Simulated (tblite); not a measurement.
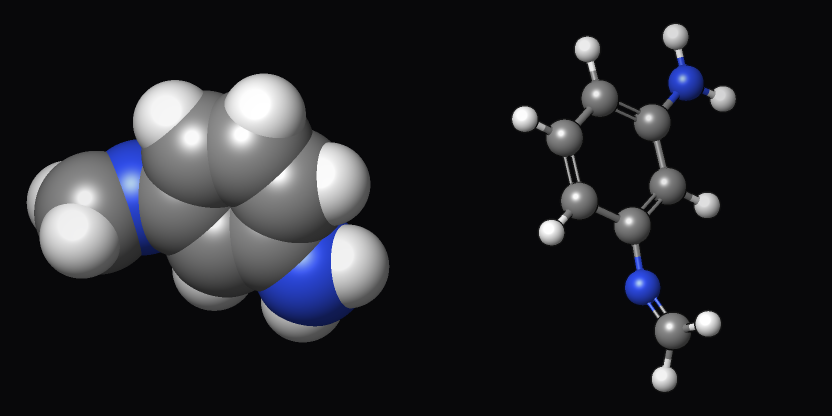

The same structure drawn twice, from different directions. Colours: carbon grey, nitrogen blue, hydrogen white.

Charge +1, doublet. The geometry was computed by an optimisation with GFN2-xTB. A GFN2-xTB frequency run at this geometry shows a minimum.

Question: Count the atoms of each element.

Answer: C7H8N2(+), 17 atoms: 7 carbon, 8 hydrogen and 2 nitrogen.

Question: What is the point group of this geometry?

Answer: C1.

Time and hardware: the GFN2-xTB harmonic vibrations run behind this (17 atoms in its input) took 2.1 s of wall time on one thread of AMD EPYC, with a peak memory of 0.18 GiB. The host was shared with other jobs.
